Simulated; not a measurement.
**BH3 on Ge(100)-2x1, underside capped with H: molecular dynamics**

The plan is to see how the atoms of the slab or sheet move when hot. The start is relaxed first. Runs: 230 steps of 0.5 fs under a Nosé-Hoover thermostat at 1200 K; 300 steps of 0.5 fs at constant energy, with velocities drawn for 2400 K. The slab cell is 2×2, and the adsorbate is set down on it by hand.

All numbers below are computed with an electronic-structure code (DFT PBE, plane waves, PAW, scalar-relativistic, no spin polarisation).

## Step 1: The structure to begin with

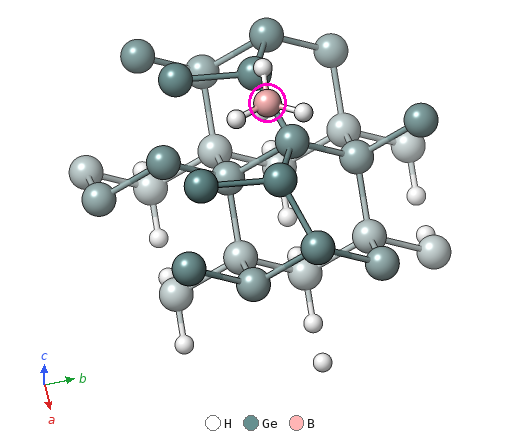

The starting structure, seen from above, slightly tilted (hydrogen white, germanium teal, boron pink). Each atom of the cell is drawn once, at one copy chosen for all pictures, so bonds across the cell's faces may be missing, with copies of the slab's atoms added to fill out the patch; deeper layers are paler. Ringed: B29.

Its coordinates follow in the input file.

## Step 2: Preparing the start

File input.yaml:

```yaml
accuracy: low
crystal:
  lattice:
    - [8.004449, 0.0, 0.0]
    - [0.0, 8.004449, 0.0]
    - [0.0, 0.0, 17.51435]
  atoms:
    - { symbol: H, position: [0.4080121, 0.0, 0.057096] }
    - { symbol: H, position: [0.0919879, 0.0, 0.057096] }
    - { symbol: H, position: [0.9080121, 0.0, 0.057096] }
    - { symbol: H, position: [0.5919879, 0.0, 0.057096] }
    - { symbol: H, position: [0.4080121, 0.5, 0.057096] }
    - { symbol: H, position: [0.0919879, 0.5, 0.057096] }
    - { symbol: H, position: [0.9080121, 0.5, 0.057096] }
    - { symbol: H, position: [0.5919879, 0.5, 0.057096] }
    - { symbol: Ge, position: [0.25, 0.0, 0.1081599] }
    - { symbol: Ge, position: [0.75, 0.0, 0.1081599] }
    - { symbol: Ge, position: [0.25, 0.5, 0.1081599] }
    - { symbol: Ge, position: [0.75, 0.5, 0.1081599] }
    - { symbol: Ge, position: [0.25, 0.25, 0.1889508] }
    - { symbol: Ge, position: [0.75, 0.25, 0.1889508] }
    - { symbol: Ge, position: [0.25, 0.75, 0.1889508] }
    - { symbol: Ge, position: [0.75, 0.75, 0.1889508] }
    - { symbol: Ge, position: [0.0, 0.25, 0.2697417] }
    - { symbol: Ge, position: [0.5, 0.25, 0.2697417] }
    - { symbol: Ge, position: [0.0, 0.75, 0.2697417] }
    - { symbol: Ge, position: [0.5, 0.75, 0.2697417] }
    - { symbol: Ge, position: [0.0, 0.0, 0.3505326] }
    - { symbol: Ge, position: [0.5, 0.0, 0.3505326] }
    - { symbol: Ge, position: [0.0, 0.5, 0.3505326] }
    - { symbol: Ge, position: [0.5, 0.5, 0.3505326] }
    - { symbol: Ge, position: [0.25, 0.0969069, 0.4290396] }
    - { symbol: Ge, position: [0.75, 0.0969069, 0.4290396] }
    - { symbol: Ge, position: [0.25, 0.4030931, 0.408485] }
    - { symbol: Ge, position: [0.75, 0.4030931, 0.408485] }
    - { symbol: B, position: [-0.00894, 0.4060753, 0.4747164] }
    - { symbol: H, position: [0.074904, 0.5288441, 0.4849081] }
    - { symbol: H, position: [-0.1571797, 0.4172999, 0.4849081] }
    - { symbol: H, position: [0.0554557, 0.2720821, 0.4849081] }
basis:
  ecutwfc: 420.0
kpoints:
  mp_grid: { grid: [1, 1, 1] }
hamiltonian:
  xc: pbe
  pseudopotentials: { kind: paw, paw: { folder: soft_1 } }
scf:
  occupations: { method: fermi_dirac, width: 0.05 }
  lower_state_search: "off"
relax:
  f_tol: 0.08
  max_steps: 25
  adjacent_minimum: "off"
  constraints: [{ sites: [0, 1, 2, 3, 4, 5, 6, 7, 8, 9, 10, 11] }]
```

Launch:

```bash
$ dft run input.yaml --threads 2 --pin off --max-ram 5120MiB --backend cpu --events-out ev --progress --plain --runs-dir out
```

Output (excerpt; [...] marks lines left out):

```text
Warning: RAYON_NUM_THREADS=2 ignored (pool sized by the plan → 2); use --threads N
[...]
Pseudopotentials: kind: paw
Pseudopotential: H, paw, valence charge 1, recommended cutoff 420 eV (normal), <dir>
Pseudopotential: Ge, paw, valence charge 14, recommended cutoff 420 eV (normal), <dir>
Pseudopotential: B, paw, valence charge 3, recommended cutoff 420 eV (normal), <dir>
Functional definition: PBE
[...]
Crystal: 32 atoms, lattice volume = 1122.165 Å³
Basis set: ecut = 420 eV, 21947 PW (Γ), exchange–correlation on 108×108×240 points (8 copies of the dense FFT grid, shifted against one another)
Bands: 179, of which v1, the nominal top of the filled ones, is band 147 counted from 1 (146 counted from 0)
Symmetry: 1 space group operations
Space group: P1 (ITA 1), of the structure as read, at distance tolerance 1.0e-4 Å
k-points: 1
[...]
SCF iter   1: F=—  HF=-86218.171648 eV  |F-HF|=—  |Δ(HF+E_count)|=         —  Δρ=3.94e-2  dr2=1.93e1  ethr=3.10e-3  ⟨swp⟩=6.0  Hψ=666  notcnv=0  defer=6
[...]
relax step   1: F+E_penalty+E_count = -86213.34234073 eV  Δ(F+E_penalty+E_count) = +0.000e0 eV  max|allowed force component| = 3.237e0 eV/Å  Δτ_max = 0.0000 Å  (9 SCF iters, dr2 threshold 1.00e-4 eV, accepted)
[...]
relax step   4: F+E_penalty+E_count = -86216.28655265 eV  Δ(F+E_penalty+E_count) = -4.249e-1 eV  max|allowed force component| = 5.778e-1 eV/Å  Δτ_max = 0.1989 Å  (7 SCF iters, dr2 threshold 9.73e-5 eV, accepted)
[...]
relax step   5: F+E_penalty+E_count = -86216.51555114 eV  Δ(F+E_penalty+E_count) = -2.290e-1 eV  max|allowed force component| = 5.070e-1 eV/Å  Δτ_max = 0.2000 Å  (7 SCF iters, dr2 threshold 9.08e-5 eV, accepted)
```

## Step 3: More of the same log: start relaxed

Output, continued:

```text
preconditioner: auto → Resta (q_TF=auto, 2.182 Å⁻¹)  ε∞=1.8  [insulator: Δε(μ)=0.899 eV  Ē_g=21.299 eV  σ=0.050 eV  W_gap=1.00  n_scr=192 (ndim 8)  ℏωp=19.0 eV  f_vac=0.513  D(μ)=0.01/eV (n_scr^D=0)  ε∞_Penn≈1.8  vacuum switching on, ρ_ref=3.3e-2 e/Å³]
relax step   6: F+E_penalty+E_count = -86216.67707538 eV  Δ(F+E_penalty+E_count) = -1.615e-1 eV  max|allowed force component| = 4.760e-1 eV/Å  Δτ_max = 0.1945 Å  (7 SCF iters, dr2 threshold 1.00e-4 eV, accepted)
preconditioner: auto → Resta (q_TF=auto, 2.182 Å⁻¹)  ε∞=1.8  [insulator: Δε(μ)=0.893 eV  Ē_g=21.295 eV  σ=0.050 eV  W_gap=1.00  n_scr=192 (ndim 8)  ℏωp=19.0 eV  f_vac=0.511  D(μ)=0.01/eV (n_scr^D=0)  ε∞_Penn≈1.8  vacuum switching on, ρ_ref=3.3e-2 e/Å³]
relax step   7: F+E_penalty+E_count = -86216.75055569 eV  Δ(F+E_penalty+E_count) = -7.348e-2 eV  max|allowed force component| = 2.480e-1 eV/Å  Δτ_max = 0.1820 Å  (6 SCF iters, dr2 threshold 1.00e-4 eV, accepted)
preconditioner: auto → Resta (q_TF=auto, 2.182 Å⁻¹)  ε∞=1.8  [insulator: Δε(μ)=0.903 eV  Ē_g=21.309 eV  σ=0.050 eV  W_gap=1.00  n_scr=192 (ndim 8)  ℏωp=19.0 eV  f_vac=0.511  D(μ)=0.01/eV (n_scr^D=0)  ε∞_Penn≈1.8  vacuum switching on, ρ_ref=3.3e-2 e/Å³]
relax step   8: F+E_penalty+E_count = -86216.79789282 eV  Δ(F+E_penalty+E_count) = -4.734e-2 eV  max|allowed force component| = 3.254e-1 eV/Å  Δτ_max = 0.1932 Å  (7 SCF iters, dr2 threshold 1.67e-5 eV, accepted)
preconditioner: auto → Resta (q_TF=auto, 2.182 Å⁻¹)  ε∞=1.8  [insulator: Δε(μ)=0.908 eV  Ē_g=21.301 eV  σ=0.050 eV  W_gap=1.00  n_scr=192 (ndim 8)  ℏωp=19.0 eV  f_vac=0.510  D(μ)=0.01/eV (n_scr^D=0)  ε∞_Penn≈1.8  vacuum switching on, ρ_ref=3.3e-2 e/Å³]
relax step   9: F+E_penalty+E_count = -86216.82566768 eV  Δ(F+E_penalty+E_count) = -2.777e-2 eV  max|allowed force component| = 3.203e-1 eV/Å  Δτ_max = 0.1943 Å  (6 SCF iters, dr2 threshold 2.87e-5 eV, accepted)
preconditioner: auto → Resta (q_TF=auto, 2.182 Å⁻¹)  ε∞=1.8  [insulator: Δε(μ)=0.914 eV  Ē_g=21.296 eV  σ=0.050 eV  W_gap=1.00  n_scr=192 (ndim 8)  ℏωp=19.0 eV  f_vac=0.510  D(μ)=0.01/eV (n_scr^D=0)  ε∞_Penn≈1.8  vacuum switching on, ρ_ref=3.3e-2 e/Å³]
relax step  10: F+E_penalty+E_count = -86216.84662973 eV  Δ(F+E_penalty+E_count) = -2.096e-2 eV  max|allowed force component| = 2.699e-1 eV/Å  Δτ_max = 0.1952 Å  (6 SCF iters, dr2 threshold 9.94e-5 eV, accepted)
preconditioner: auto → Resta (q_TF=auto, 2.182 Å⁻¹)  ε∞=1.8  [insulator: Δε(μ)=0.927 eV  Ē_g=21.304 eV  σ=0.050 eV  W_gap=1.00  n_scr=192 (ndim 8)  ℏωp=19.0 eV  f_vac=0.511  D(μ)=0.01/eV (n_scr^D=0)  ε∞_Penn≈1.8  vacuum switching on, ρ_ref=3.3e-2 e/Å³]
relax step  11: F+E_penalty+E_count = -86216.85861915 eV  Δ(F+E_penalty+E_count) = -1.199e-2 eV  max|allowed force component| = 1.842e-1 eV/Å  Δτ_max = 0.1597 Å  (6 SCF iters, dr2 threshold 5.18e-5 eV, accepted)
preconditioner: auto → Resta (q_TF=auto, 2.182 Å⁻¹)  ε∞=1.8  [insulator: Δε(μ)=0.920 eV  Ē_g=21.307 eV  σ=0.050 eV  W_gap=1.00  n_scr=192 (ndim 8)  ℏωp=19.0 eV  f_vac=0.511  D(μ)=0.01/eV (n_scr^D=0)  ε∞_Penn≈1.8  vacuum switching on, ρ_ref=3.3e-2 e/Å³]
relax step  12: F+E_penalty+E_count = -86216.85071703 eV  Δ(F+E_penalty+E_count) = +7.902e-3 eV  max|allowed force component| = 1.726e-1 eV/Å  Δτ_max = 0.0762 Å  (7 SCF iters, dr2 threshold 1.58e-5 eV, rejected (line search))
preconditioner: auto → Resta (q_TF=auto, 2.182 Å⁻¹)  ε∞=1.8  [insulator: Δε(μ)=0.935 eV  Ē_g=21.304 eV  σ=0.050 eV  W_gap=1.00  n_scr=192 (ndim 8)  ℏωp=19.0 eV  f_vac=0.511  D(μ)=0.01/eV (n_scr^D=0)  ε∞_Penn≈1.8  vacuum switching on, ρ_ref=3.3e-2 e/Å³]
relax step  13: F+E_penalty+E_count = -86216.86188650 eV  Δ(F+E_penalty+E_count) = -3.267e-3 eV  max|allowed force component| = 2.221e-2 eV/Å  Δτ_max = 0.0370 Å  (9 SCF iters, accepted)
Free energy (F): -86216.861886 eV
Harris-Foulkes:  -86216.861886 eV  (|F-HF|=2.08e-9)
Internal energy: -86216.861692 eV  (E = F + TS)
E sigma→0 (E₀):  -86216.861789 eV
Entropy (-TS):   -0.000194 eV (-0.006 meV/atom)
Fermi energy:    1.021803 eV
--- Per-component energies (eV) ---
  E_band       = -5070.661312
  E_kinetic    = 2059.035584
  E_local      = -169402.901058  (includes V_loc(G=0)·N_el)
  E_nonlocal   = 4366.433256
  E_hartree    = 82600.482133
  E_xc         = -1561.040206
  E_vxc        = -1462.361061  (∫ρ·V_xc dr)
  E_paw        = -40346.321420  (= ΣΔE_a)
  E_vpaw       = -5831.821844  (= ΣTr[D̂ρ^β])
  E_aug_tail   = -0.010266  (compensation charges beyond the density's cutoff)
  E_ewald      = 36067.460285
  E_smearing   = -0.000194  (= −TS)
  E_closure    = 0.000000  (closes the sum)
  Σ components = -86216.861886   (vs F -86216.861886, Δ=0.00e0)
--- Forces (eV/Å), atoms counted from 1 ---
  atom   1  H     -0.63277171     0.14563889     0.08375590
  atom   2  H      0.62162763    -0.16945536     0.00315354
  atom   3  H     -0.59026556     0.18033547     0.10263178
  atom   4  H      0.63750066    -0.22033240     0.04823909
  atom   5  H     -0.55393419    -0.12514274     0.00479414
  atom   6  H      0.56787869     0.12739006    -0.00705239
  atom   7  H     -0.54283335    -0.09818150     0.02280824
  atom   8  H      0.56670868     0.08012232     0.00634951
  atom   9  Ge    -0.01784047    -0.17569508    -0.07090773
[...]
  atom  10  Ge    -0.14935147    -0.22333310     0.01357088
  atom  11  Ge     0.05547028     0.18875595    -0.11603367
  atom  12  Ge     0.05520116     0.27239093    -0.08988503
  atom  13  Ge    -0.00207444     0.00136860    -0.00200434
  atom  14  Ge    -0.00124780     0.00461720     0.00136126
  atom  15  Ge    -0.00060365     0.00167044     0.00048000
  atom  16  Ge    -0.00001761     0.00186733     0.00160941
  atom  17  Ge    -0.01150266     0.00013670     0.00794064
  atom  18  Ge    -0.00481186    -0.00515270     0.00195474
  atom  19  Ge     0.00066178     0.00242841     0.00250774
  atom  20  Ge     0.00279519     0.00120848    -0.00123672
  atom  21  Ge    -0.00191970    -0.00415868    -0.00099273
  atom  22  Ge     0.00520598    -0.00060370    -0.00392036
  atom  23  Ge    -0.00529675     0.00140715    -0.00094280
  atom  24  Ge     0.00185394    -0.00420915     0.00109496
  atom  25  Ge    -0.00001364     0.00138881     0.00215939
  atom  26  Ge     0.00122883    -0.00099317    -0.00221017
  atom  27  Ge     0.00113688     0.00385666     0.00012589
  atom  28  Ge     0.00163120     0.01124724     0.00439161
  atom  29  B      0.01209072     0.01275298     0.02220956
  atom  30  H     -0.01112981    -0.01513945    -0.01467164
  atom  31  H     -0.00025280    -0.01023199    -0.00626266
  atom  32  H     -0.00512407     0.01403816    -0.01501634
  max |Σ_I F_I| component: 7.25e-6 eV/Å
--- Relaxed structure (13 steps of the walk, 12 accepted, 0 SCFs on fresh bases) ---
  F+E_penalty+E_count = -86216.86188650 eV   max|allowed force component| = 2.221e-2 eV/Å
  atoms:
    - { symbol: H, position: [0.40801209999999993, 0.0, 0.05709599999999999] }
    - { symbol: H, position: [0.09198789999999998, 0.0, 0.05709599999999999] }
    - { symbol: H, position: [0.9080120999999999, 0.0, 0.05709599999999999] }
    - { symbol: H, position: [0.5919879, 0.0, 0.05709599999999999] }
    - { symbol: H, position: [0.40801209999999993, 0.49999999999999994, 0.05709599999999999] }
    - { symbol: H, position: [0.09198789999999998, 0.49999999999999994, 0.05709599999999999] }
    - { symbol: H, position: [0.9080120999999999, 0.49999999999999994, 0.05709599999999999] }
    - { symbol: H, position: [0.5919879, 0.49999999999999994, 0.05709599999999999] }
    - { symbol: Ge, position: [0.24999999999999997, 0.0, 0.10815989999999999] }
    - { symbol: Ge, position: [0.7499999999999999, 0.0, 0.10815989999999999] }
    - { symbol: Ge, position: [0.24999999999999997, 0.49999999999999994, 0.10815989999999999] }
    - { symbol: Ge, position: [0.7499999999999999, 0.49999999999999994, 0.10815989999999999] }
    - { symbol: Ge, position: [0.2247898292029953, 0.25024898137206186, 0.18756316643255658] }
    - { symbol: Ge, position: [0.7268968815185789, 0.25081826448445793, 0.18663311158796] }
    - { symbol: Ge, position: [0.26335661948153755, 0.7496410197287927, 0.1909047182055569] }
    - { symbol: Ge, position: [0.7603910941550093, 0.74860101118596, 0.19161070427414667] }
    - { symbol: Ge, position: [-0.027914602551739883, 0.2177324498465218, 0.2683575584874704] }
    - { symbol: Ge, position: [0.47706705590781756, 0.2382771896732874, 0.26690186898693424] }
    - { symbol: Ge, position: [0.014592004276796904, 0.7469324434546655, 0.2703928932358021] }
    - { symbol: Ge, position: [0.5130302838578742, 0.7580706291545328, 0.27416194659190346] }
    - { symbol: Ge, position: [0.0062524383036822095, -0.016050503337541794, 0.3606679854008928] }
    - { symbol: Ge, position: [0.5070468695059025, 0.00393744110487879, 0.35780957081348785] }
    - { symbol: Ge, position: [0.061882454863509836, 0.4822460534497572, 0.3409116393984761] }
    - { symbol: Ge, position: [0.5415304157474485, 0.5109457037122077, 0.3647299750030893] }
    - { symbol: Ge, position: [0.2567880707871118, 0.033256140700036484, 0.4444160138886721] }
    - { symbol: Ge, position: [0.7548883512828356, 0.04596291601052753, 0.4414127956523246] }
    - { symbol: Ge, position: [0.30521910137818953, 0.32886927939817434, 0.38766823025284086] }
    - { symbol: Ge, position: [0.7938540817882795, 0.3429891637802316, 0.38938489756861316] }
    - { symbol: B, position: [-0.02860111098699861, 0.5033358227411396, 0.4584963179781745] }
    - { symbol: H, position: [-0.0060248353931330375, 0.6531228531522878, 0.4623086071347224] }
    - { symbol: H, position: [-0.17878981096435823, 0.485821637342771, 0.4792562480755061] }
    - { symbol: H, position: [0.05836316698408539, 0.4116359289733256, 0.4965451125733785] }
```

Wall time 71 s (2 threads of Arm Neoverse V2, shared host); peak memory 0.94 GiB.

Step by step:

```csv
step,energy from step 1 (eV/cell),largest force component (eV/Å)
1,0.0000,3.2373
2,-1.6959,1.3913
3,-2.5193,0.7257
4,-2.9442,0.5778
5,-3.1732,0.5070
6,-3.3347,0.4760
7,-3.4082,0.2480
8,-3.4556,0.3254
9,-3.4833,0.3203
10,-3.5043,0.2699
11,-3.5163,0.1842
12x,-3.5084,0.1726
13,-3.5195,0.0222
```

Step 1 is the start. 1 step was tried and not accepted (12; marked x where the table lists them). 12 atoms are held fixed.

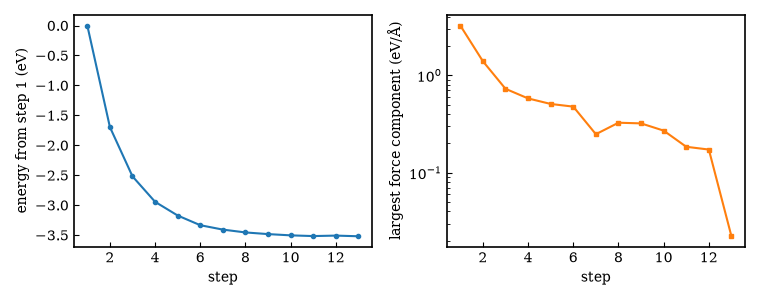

Energy and largest force along the relaxation.

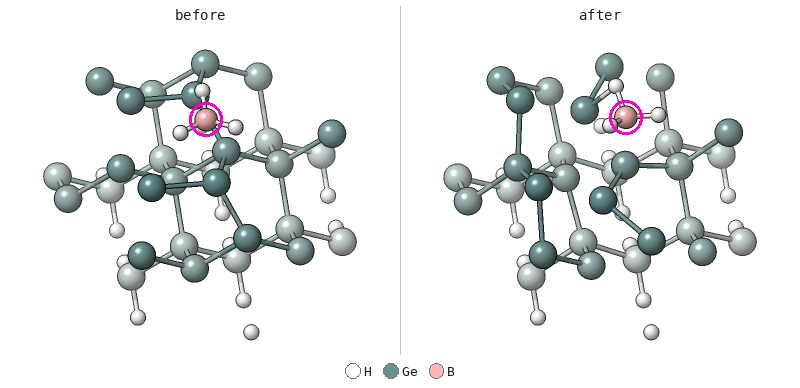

Before and after, at one scale. Each atom of the cell is drawn once, at one copy chosen for all pictures, so bonds across the cell's faces may be missing, with copies of the slab's atoms added to fill out the patch; deeper layers are paler.

Largest move: H30, 1.25 Å.

## Step 4: Run 1

230 steps of 0.5 fs under a Nosé-Hoover thermostat at 1200 K, from the relaxed start.

File input.yaml:

```yaml
accuracy: low
crystal:
  lattice:
    - [8.004449, 0.0, 0.0]
    - [0.0, 8.004449, 0.0]
    - [0.0, 0.0, 17.51435]
  atoms:
    - { symbol: H, position: [0.4080121, 0.0, 0.057096] }
    - { symbol: H, position: [0.0919879, 0.0, 0.057096] }
    - { symbol: H, position: [0.9080121, 0.0, 0.057096] }
    - { symbol: H, position: [0.5919879, 0.0, 0.057096] }
    - { symbol: H, position: [0.4080121, 0.5, 0.057096] }
    - { symbol: H, position: [0.0919879, 0.5, 0.057096] }
    - { symbol: H, position: [0.9080121, 0.5, 0.057096] }
    - { symbol: H, position: [0.5919879, 0.5, 0.057096] }
    - { symbol: Ge, position: [0.25, 0.0, 0.1081599] }
    - { symbol: Ge, position: [0.75, 0.0, 0.1081599] }
    - { symbol: Ge, position: [0.25, 0.5, 0.1081599] }
    - { symbol: Ge, position: [0.75, 0.5, 0.1081599] }
    - { symbol: Ge, position: [0.22478983, 0.25024898, 0.18756317] }
    - { symbol: Ge, position: [0.72689688, 0.25081826, 0.18663311] }
    - { symbol: Ge, position: [0.26335662, 0.74964102, 0.19090472] }
    - { symbol: Ge, position: [0.76039109, 0.74860101, 0.1916107] }
    - { symbol: Ge, position: [-0.0279146, 0.21773245, 0.26835756] }
    - { symbol: Ge, position: [0.47706706, 0.23827719, 0.26690187] }
    - { symbol: Ge, position: [0.014592, 0.74693244, 0.27039289] }
    - { symbol: Ge, position: [0.51303028, 0.75807063, 0.27416195] }
    - { symbol: Ge, position: [0.00625244, -0.0160505, 0.36066799] }
    - { symbol: Ge, position: [0.50704687, 0.00393744, 0.35780957] }
    - { symbol: Ge, position: [0.06188245, 0.48224605, 0.34091164] }
    - { symbol: Ge, position: [0.54153042, 0.5109457, 0.36472998] }
    - { symbol: Ge, position: [0.25678807, 0.03325614, 0.44441601] }
    - { symbol: Ge, position: [0.75488835, 0.04596292, 0.4414128] }
    - { symbol: Ge, position: [0.3052191, 0.32886928, 0.38766823] }
    - { symbol: Ge, position: [0.79385408, 0.34298916, 0.3893849] }
    - { symbol: B, position: [-0.02860111, 0.50333582, 0.45849632] }
    - { symbol: H, position: [-0.00602484, 0.65312285, 0.46230861] }
    - { symbol: H, position: [-0.17878981, 0.48582164, 0.47925625] }
    - { symbol: H, position: [0.05836317, 0.41163593, 0.49654511] }
basis:
  ecutwfc: 420.0
kpoints:
  mp_grid: { grid: [1, 1, 1] }
hamiltonian:
  xc: pbe
  pseudopotentials: { kind: paw, paw: { folder: soft_1 } }
scf:
  occupations: { method: fermi_dirac, width: 0.05 }
  lower_state_search: "off"
md:
  timestep: 0.5
  n_steps: 230
  ensemble: nvt_nose_hoover
  temperature: 1200.0
  initial_velocities: maxwell_boltzmann
  seed: 601499
  nose_hoover: { tau: 100.0, chain_length: 1 }
  constraints: [{ sites: [0, 1, 2, 3, 4, 5, 6, 7, 8, 9, 10, 11] }]
```

Launch:

```bash
$ dft run input.yaml --threads 2 --pin off --max-ram 5120MiB --backend cpu --events-out ev --progress --plain --runs-dir out
```

Output (excerpt; [...] marks lines left out):

```text
Warning: md: disabling space-group detection — thermal motion breaks the input geometry's symmetry, so no spatial operation reduces the k-mesh or symmetrises the density; time reversal is kept, so that k and −k are solved as one point where they differ and the mesh holds both, and exact [...]
Warning: RAYON_NUM_THREADS=2 ignored (pool sized by the plan → 2); use --threads N
[...]
[... 3 set-up lines as earlier in the session ...]
[...]
[... 1 set-up line as earlier in the session ...]
k-points: 1
[...]
SCF iter   1: F=—  HF=-86222.177897 eV  |F-HF|=—  |Δ(HF+E_count)|=         —  Δρ=3.90e-2  dr2=1.97e1  ethr=3.10e-3  ⟨swp⟩=6.0  Hψ=667  notcnv=0  defer=6
[...]
md step     0: t =     0.00 fs  T =  1200.0 K  F+E_penalty+E_count = -86216.86188649 eV  E_kin = 3.102240 eV  conserved = -86213.75964651 eV  (13 SCF iters)
[...]
md step     6: t =     3.00 fs  T =  1104.3 K  F+E_penalty+E_count = -86216.61286215 eV  E_kin = 2.854866 eV  conserved = -86213.75804067 eV  (3 SCF iters)
md step     7: t =     3.50 fs  T =  1084.5 K  F+E_penalty+E_count = -86216.56142848 eV  E_kin = 2.803631 eV  conserved = -86213.75787487 eV  (2 SCF iters)
```

## Step 5: The log goes on: dynamics from the start

The log, continued (excerpt; [...] marks lines left out):

```text
md step     8: t =     4.00 fs  T =  1067.4 K  F+E_penalty+E_count = -86216.51722208 eV  E_kin = 2.759548 eV  conserved = -86213.75779712 eV  (4 SCF iters)
[...]
md step    23: t =    11.50 fs  T =   871.5 K  F+E_penalty+E_count = -86216.00753598 eV  E_kin = 2.253046 eV  conserved = -86213.75744235 eV  (3 SCF iters)
[...]
  atom   4  H      0.59115388    -0.20764573     0.04778190
  atom   5  H     -0.49836360    -0.18072129     0.00722487
  atom   6  H      0.53041209     0.19589227     0.05284583
  atom   7  H     -0.54176196    -0.04704697    -0.01435609
  atom   8  H      0.50840940     0.02394259    -0.01721102
[...]
--- MD trajectory: 230 steps, t = 0.0 → 115.0 fs ---
  final state: T = 700.6 K   F+E_penalty+E_count = -86214.71696451 eV   E_kin = 1.811299 eV
  conserved energy: peak-to-peak 2.662e-3 eV (8.320e-5 eV/atom) over 115.0 fs
```

Run time: 16 min. Hardware: 2 threads of Arm Neoverse V2, shared host; peak memory 1 GiB.

(Part 1 of 3 ends here.)
